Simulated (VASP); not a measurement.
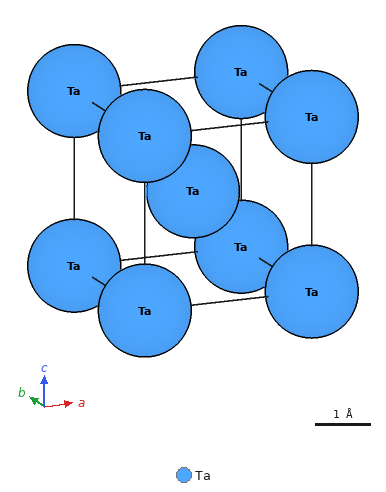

*The starting structure (spheres-only view of the cell 2 times as large as that of the calculation, set on its symmetry axes, seen slightly off an axis).*

## Run report: Ta, geometry relaxation (part 1 of 3)

System: Ta (Im-3m, 1 atom in the cell).
Method: Kohn-Sham DFT of a periodic cell, r2SCAN, VASP PAW PBE potentials, recommended, no spin polarisation (VASP 6.6.1).

## INCAR
```
PREC = Accurate ; ENCUT = 600
EDIFF = 1E-6 ; ISMEAR = -1
SIGMA = 0.05 ; LREAL = F
LASPH = T ; NELM = 60
ALGO = Normal ; ISIF = 3
LWAVE = F ; LCHARG = F
METAGGA = R2SCAN ; LMIXTAU = T
IBRION = 2 ; NSW = 60
EDIFFG = -0.005 ; PSTRESS = 502.0
```

## KPOINTS
```
Automatic mesh
0
Gamma
  23 23 23
```

## POSCAR
```
Ta
1.0
   -1.6515000000      1.6515000000      1.6515000000
    1.6515000000     -1.6515000000      1.6515000000
    1.6515000000      1.6515000000     -1.6515000000
Ta
1
Direct
    0.0000000000      0.0000000000      0.0000000000
```

Launch command:
```bash
cat potpaw_PBE.64/Ta_pv/POTCAR > POTCAR
mpirun -np 1 vasp_std > vasp.out
```

## OSZICAR
```
N       E                     dE             d eps       ncg     rms          rms(c)
DAV:   1     0.143586924580E+02    0.14359E+02   -0.72919E+03  6552   0.134E+03
DAV:   2    -0.510948426634E+02   -0.65454E+02   -0.64478E+02  8290   0.271E+02
DAV:   3    -0.518953247937E+02   -0.80048E+00   -0.76076E+00  7838   0.298E+01
DAV:   4    -0.519041200610E+02   -0.87953E-02   -0.83490E-02  7700   0.211E+00
DAV:   5    -0.519041971174E+02   -0.77056E-04   -0.77004E-04  7503   0.165E-01    0.143E+01
DAV:   6    -0.481056466650E+02    0.37986E+01   -0.13982E+00  6790   0.165E+01    0.565E+00
DAV:   7    -0.486748912013E+02   -0.56924E+00   -0.24392E-01  6605   0.670E+00    0.172E+00
DAV:   8    -0.482570306926E+02    0.41786E+00   -0.34451E-01  6620   0.751E+00    0.684E-01
DAV:   9    -0.485555473837E+02   -0.29852E+00   -0.46180E-02  6723   0.220E+00    0.376E-01
DAV:  10    -0.485807080493E+02   -0.25161E-01   -0.56819E-03  6652   0.900E-01    0.336E-01
DAV:  11    -0.485843400291E+02   -0.36320E-02   -0.54643E-03  6706   0.931E-01    0.125E-01
DAV:  12    -0.485854447405E+02   -0.11047E-02   -0.10484E-03  6667   0.426E-01    0.275E-02
DAV:  13    -0.485854242719E+02    0.20469E-04   -0.38904E-05  7550   0.881E-02    0.325E-02
DAV:  14    -0.485854165037E+02    0.77681E-05   -0.62302E-06  7251   0.348E-02    0.225E-02
DAV:  15    -0.485854203733E+02   -0.38696E-05   -0.67603E-06  6776   0.413E-02    0.554E-03
DAV:  16    -0.485854231995E+02   -0.28262E-05   -0.22297E-06  6010   0.179E-02    0.232E-03
DAV:  17    -0.485854221321E+02    0.10675E-05   -0.56800E-07  3323   0.113E-02    0.152E-03
DAV:  18    -0.485854225279E+02   -0.39583E-06   -0.12944E-07  3307   0.619E-03
   1 F= -.42940099E+02 E0= -.42935262E+02  d E =-.429401E+02
       N       E                     dE             d eps       ncg     rms          rms(c)
DAV:   1    -0.768136337061E+02   -0.28228E+02   -0.10952E+03  6586   0.450E+02    0.112E+02
DAV:   2    -0.386779287736E+02    0.38136E+02   -0.40368E+01  6960   0.111E+02    0.424E+01
DAV:   3    -0.313602422694E+02    0.73177E+01   -0.18491E+01  7426   0.750E+01    0.106E+01
DAV:   4    -0.262785482642E+02    0.50817E+01   -0.60732E+00  7525   0.338E+01    0.968E+00
DAV:   5    -0.304256612626E+02   -0.41471E+01   -0.14683E+00  6901   0.174E+01    0.325E-01
DAV:   6    -0.304446344507E+02   -0.18973E-01   -0.20200E-02  7068   0.183E+00    0.278E-01
DAV:   7    -0.304485073799E+02   -0.38729E-02   -0.97065E-04  6877   0.441E-01    0.997E-02
DAV:   8    -0.304489951166E+02   -0.48774E-03   -0.10918E-04  6645   0.193E-01    0.192E-02
DAV:   9    -0.304490190906E+02   -0.23974E-04   -0.23889E-05  6792   0.635E-02    0.652E-03
DAV:  10    -0.304490190357E+02    0.54939E-07   -0.47246E-07  3626   0.121E-02
   2 F= -.28225997E+02 E0= -.28224910E+02  d E =0.147141E+02
       N       E                     dE             d eps       ncg     rms          rms(c)
DAV:   1    -0.804309035333E+02   -0.49982E+02   -0.14981E+03  6552   0.617E+02    0.956E+02
DAV:   2    -0.504789017737E+02    0.29952E+02   -0.26148E+02  8977   0.103E+02    0.378E+02
DAV:   3    -0.485512404239E+02    0.19277E+01   -0.98439E-01  7492   0.100E+01    0.271E+02
DAV:   4    -0.504485236921E+02   -0.18973E+01   -0.17279E+00  6917   0.147E+01    0.338E+01
DAV:   5    -0.477629342784E+02    0.26856E+01   -0.42248E-01  6747   0.804E+00    0.221E+01
DAV:   6    -0.483297636043E+02   -0.56683E+00   -0.23897E-01  6742   0.528E+00    0.666E+00
DAV:   7    -0.483511107134E+02   -0.21347E-01   -0.17013E-02  7200   0.205E+00    0.113E+00
DAV:   8    -0.483388500407E+02    0.12261E-01   -0.67160E-03  6715   0.133E+00    0.112E+00
DAV:   9    -0.483547260648E+02   -0.15876E-01   -0.53271E-03  6594   0.123E+00    0.416E-01
DAV:  10    -0.483552520273E+02   -0.52596E-03   -0.12875E-04  6930   0.189E-01    0.356E-01
DAV:  11    -0.483553472332E+02   -0.95206E-04   -0.15539E-05  6942   0.603E-02    0.237E-01
DAV:  12    -0.483554180196E+02   -0.70786E-04   -0.32626E-05  6728   0.888E-02    0.690E-03
DAV:  13    -0.483554331691E+02   -0.15149E-04   -0.80690E-06  6785   0.441E-02    0.322E-03
DAV:  14    -0.483554316624E+02    0.15067E-05   -0.56141E-07  3441   0.111E-02    0.648E-03
DAV:  15    -0.483554326609E+02   -0.99856E-06   -0.72325E-08  3344   0.391E-03
   3 F= -.43402886E+02 E0= -.43397990E+02  d E =-.462788E+00
       N       E                     dE             d eps       ncg     rms          rms(c)
DAV:   1    -0.483019962541E+02    0.53435E-01   -0.75793E-01  6712   0.133E+01    0.157E+00
DAV:   2    -0.482842488984E+02    0.17747E-01   -0.22858E-02  6715   0.203E+00    0.546E-01
DAV:   3    -0.482804990696E+02    0.37498E-02   -0.13771E-02  6656   0.156E+00    0.174E-01
DAV:   4    -0.482761075874E+02    0.43915E-02   -0.58109E-03  6689   0.994E-01    0.994E-02
DAV:   5    -0.482817737665E+02   -0.56662E-02   -0.24969E-03  6615   0.676E-01    0.185E-02
DAV:   6    -0.482818101664E+02   -0.36400E-04   -0.42391E-05  7334   0.917E-02    0.141E-02
DAV:   7    -0.482818163497E+02   -0.61833E-05   -0.61585E-06  6838   0.444E-02    0.470E-03
DAV:   8    -0.482818148350E+02    0.15147E-05   -0.21587E-06  6481   0.250E-02    0.247E-03
DAV:   9    -0.482818167721E+02   -0.19371E-05   -0.64375E-07  3385   0.129E-02    0.825E-04
DAV:  10    -0.482818169071E+02   -0.13499E-06   -0.58772E-08  3335   0.469E-03
   4 F= -.43424901E+02 E0= -.43420064E+02  d E =-.484803E+00
       N       E                     dE             d eps       ncg     rms          rms(c)
DAV:   1    -0.482061936749E+02    0.75623E-01   -0.11622E+00  6720   0.165E+01    0.199E+00
DAV:   2    -0.481790493594E+02    0.27144E-01   -0.34510E-02  6712   0.252E+00    0.694E-01
DAV:   3    -0.481732859401E+02    0.57634E-02   -0.20851E-02  6653   0.194E+00    0.217E-01
DAV:   4    -0.481660072802E+02    0.72787E-02   -0.90683E-03  6682   0.125E+00    0.132E-01
DAV:   5    -0.481752703236E+02   -0.92630E-02   -0.38982E-03  6621   0.847E-01    0.253E-02
DAV:   6    -0.481753217938E+02   -0.51470E-04   -0.59507E-05  7396   0.111E-01    0.178E-02
DAV:   7    -0.481753279933E+02   -0.61995E-05   -0.82603E-06  6891   0.526E-02    0.667E-03
DAV:   8    -0.481753260654E+02    0.19279E-05   -0.38951E-06  6714   0.343E-02    0.337E-03
DAV:   9    -0.481753294305E+02   -0.33651E-05   -0.11180E-06  3741   0.176E-02    0.999E-04
DAV:  10    -0.481753295809E+02   -0.15040E-06   -0.94820E-08  3358   0.594E-03
   5 F= -.43434571E+02 E0= -.43429987E+02  d E =-.494473E+00
       N       E                     dE             d eps       ncg     rms          rms(c)
DAV:   1    -0.481928968048E+02   -0.17567E-01   -0.25901E-02  6725   0.249E+00    0.297E-01
DAV:   2    -0.481923050314E+02    0.59177E-03   -0.77048E-04  6723   0.371E-01    0.104E-01
DAV:   3    -0.481921726108E+02    0.13242E-03   -0.45877E-04  6661   0.287E-01    0.308E-02
DAV:   4    -0.481920255322E+02    0.14708E-03   -0.19781E-04  6688   0.186E-01    0.187E-02
DAV:   5    -0.481922162365E+02   -0.19070E-03   -0.85108E-05  6618   0.127E-01    0.308E-03
DAV:   6    -0.481922180432E+02   -0.18067E-05   -0.13628E-06  5831   0.161E-02    0.226E-03
DAV:   7    -0.481922184763E+02   -0.43317E-06   -0.28681E-07  3366   0.974E-03
   6 F= -.43434391E+02 E0= -.43429757E+02  d E =-.494292E+00
       N       E                     dE             d eps       ncg     rms          rms(c)
DAV:   1    -0.481910114156E+02    0.12066E-02   -0.13889E-04  6734   0.181E-01    0.216E-02
DAV:   2    -0.481910083458E+02    0.30698E-05   -0.42958E-06  6618   0.276E-02    0.749E-03
DAV:   3    -0.481910077486E+02    0.59718E-06   -0.24546E-06  6322   0.211E-02
   7 F= -.43434418E+02 E0= -.43429788E+02  d E =-.274841E-04
       N       E                     dE             d eps       ncg     rms          rms(c)
DAV:   1    -0.481873974776E+02    0.36109E-02   -0.12142E-03  6650   0.540E-01    0.633E-02
DAV:   2    -0.481873691926E+02    0.28285E-04   -0.32789E-05  6740   0.780E-02    0.223E-02
DAV:   3    -0.481873634624E+02    0.57301E-05   -0.20823E-05  6718   0.609E-02    0.743E-03
DAV:   4    -0.481873612271E+02    0.22353E-05   -0.41649E-06  6713   0.263E-02    0.266E-03
DAV:   5    -0.481873648400E+02   -0.36129E-05   -0.20980E-06  6532   0.192E-02    0.724E-04
DAV:   6    -0.481873648001E+02    0.39903E-07   -0.50636E-08  3304   0.274E-03
   8 F= -.43434489E+02 E0= -.43429869E+02  d E =-.978821E-04
       N       E                     dE             d eps       ncg     rms          rms(c)
DAV:   1    -0.481873087824E+02    0.56058E-04   -0.30604E-07  3302   0.874E-03    0.105E-03
DAV:   2    -0.481873086952E+02    0.87185E-07   -0.13211E-08  3300   0.160E-03
   9 F= -.43434489E+02 E0= -.43429870E+02  d E =-.842503E-06
       N       E                     dE             d eps       ncg     rms          rms(c)
DAV:   1    -0.481871406585E+02    0.16812E-03   -0.24327E-06  6136   0.242E-02    0.290E-03
DAV:   2    -0.481871405302E+02    0.12835E-06   -0.77411E-08  3297   0.378E-03
  10 F= -.43434492E+02 E0= -.43429873E+02  d E =-.351685E-05
       N       E                     dE             d eps       ncg     rms          rms(c)
DAV:   1    -0.481868043754E+02    0.33628E-03   -0.91843E-06  6524   0.471E-02    0.577E-03
DAV:   2    -0.481868040880E+02    0.28738E-06   -0.33449E-07  3300   0.778E-03
  11 F= -.43434497E+02 E0= -.43429879E+02  d E =-.874132E-05
       N       E                     dE             d eps       ncg     rms          rms(c)
DAV:   1    -0.481861317097E+02    0.67267E-03   -0.36803E-05  6743   0.943E-02    0.115E-02
DAV:   2    -0.481861307522E+02    0.95753E-06   -0.13825E-06  3579   0.158E-02
  12 F= -.43434507E+02 E0= -.43429891E+02  d E =-.186895E-04
       N       E                     dE             d eps       ncg     rms          rms(c)
DAV:   1    -0.481847859384E+02    0.13458E-02   -0.14733E-04  6694   0.189E-01    0.231E-02
DAV:   2    -0.481847822706E+02    0.36678E-05   -0.57494E-06  6627   0.317E-02    0.763E-03
DAV:   3    -0.481847815860E+02    0.68455E-06   -0.31697E-06  6413   0.239E-02
  13 F= -.43434524E+02 E0= -.43429912E+02  d E =-.358949E-04
       N       E                     dE             d eps       ncg     rms          rms(c)
DAV:   1    -0.481820950135E+02    0.26873E-02   -0.65723E-04  6617   0.398E-01    0.459E-02
DAV:   2    -0.481820802260E+02    0.14788E-04   -0.17159E-05  6738   0.570E-02    0.162E-02
DAV:   3    -0.481820770351E+02    0.31910E-05   -0.11109E-05  6733   0.443E-02    0.581E-03
DAV:   4    -0.481820772680E+02   -0.23294E-06   -0.84579E-07  3571   0.123E-02
  14 F= -.43434552E+02 E0= -.43429948E+02  d E =-.635343E-04
       N       E                     dE             d eps       ncg     rms          rms(c)
DAV:   1    -0.481767042494E+02    0.53728E-02   -0.26371E-03  6724   0.793E-01    0.953E-02
DAV:   2    -0.481766442082E+02    0.60041E-04   -0.79595E-05  6703   0.119E-01    0.331E-02
DAV:   3    -0.481766310445E+02    0.13164E-04   -0.48005E-05  6640   0.929E-02    0.988E-03
DAV:   4    -0.481766180600E+02    0.12985E-04   -0.20841E-05  6684   0.598E-02    0.633E-03
DAV:   5    -0.481766375157E+02   -0.19456E-04   -0.81912E-06  6632   0.387E-02    0.103E-03
DAV:   6    -0.481766375102E+02    0.54047E-08   -0.87080E-08  3354   0.408E-03
  15 F= -.43434573E+02 E0= -.43429985E+02  d E =-.845484E-04
```

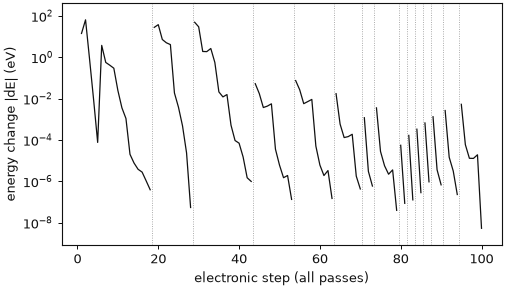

*Convergence of the self-consistent field: energy change |dE| against the electronic step. Each stretch between dotted lines is the SCF of one geometry step of a relaxation.*

The 15 ionic steps take 2 to 18 electronic steps each. The density is held fixed in the first few steps, and dE rises again when its update begins.

## Parts of OUTCAR
```
PREC = Accurate
   ENCUT = 600
   EDIFF = 1E-6
   ISMEAR = -1
   LREAL = F
   LASPH = T
   NELM = 60
   ISIF = 3
   METAGGA = R2SCAN
   IBRION = 2
   NSW = 60
   EDIFFG = -0.005
   PSTRESS = 502.0

 ion  position               nearest neighbor table
   1  0.000  0.000  0.000-

  LATTYP: Found a body centered cubic cell.
 ALAT       =     3.3030000000

  Lattice vectors:

 A1 = (  -1.6515000000,   1.6515000000,   1.6515000000)
 A2 = (   1.6515000000,  -1.6515000000,   1.6515000000)
 A3 = (   1.6515000000,   1.6515000000,  -1.6515000000)

Analysis of symmetry for initial positions (statically):
=====================================================================
 Subroutine PRICEL returns:
 Original cell was already a primitive cell.

 Routine SETGRP: Setting up the symmetry group for a
 body centered cubic supercell.

 Subroutine GETGRP returns: Found 48 space group operations
 (whereof 48 operations were pure point group operations)
 out of a pool of 48 trial point group operations.

The static configuration has the point symmetry O_h .

Analysis of symmetry for dynamics (positions and initial velocities):
=====================================================================
 Subroutine PRICEL returns:
 Original cell was already a primitive cell.

 Routine SETGRP: Setting up the symmetry group for a
 body centered cubic supercell.

 Subroutine GETGRP returns: Found 48 space group operations
 (whereof 48 operations were pure point group operations)
 out of a pool of 48 trial point group operations.

The dynamic configuration has the point symmetry O_h .

 Subroutine INISYM returns: Found 48 space group operations
 (whereof 48 operations are pure point group operations),
 and found     1 'primitive' translations

----------------------------------------------------------------------------------------

                                     Primitive cell

  volume of cell :      18.0175

  direct lattice vectors                    reciprocal lattice vectors
    -1.651500000  1.651500000  1.651500000     0.000000000  0.302755071  0.302755071
     1.651500000 -1.651500000  1.651500000     0.302755071  0.000000000  0.302755071
     1.651500000  1.651500000 -1.651500000     0.302755071  0.302755071  0.000000000

  length of vectors
     2.860481909  2.860481909  2.860481909     0.428160328  0.428160328  0.428160328

  position of ions in fractional coordinates (direct lattice)
     0.000000000  0.000000000  0.000000000

  ion indices of the primitive-cell ions
   primitive index   ion index
                 1           1

----------------------------------------------------------------------------------------

 KPOINTS: Automatic mesh

Automatic generation of k-mesh.
 Grid dimensions read from file:
 generate k-points for:   23   23   23

 Generating k-lattice:
```

The r2SCAN cell relaxation behind this needed 20 min on one MPI rank of Intel Xeon Platinum 8259CL (Skylake/Cascade Lake). The host was shared, so the time is rough.
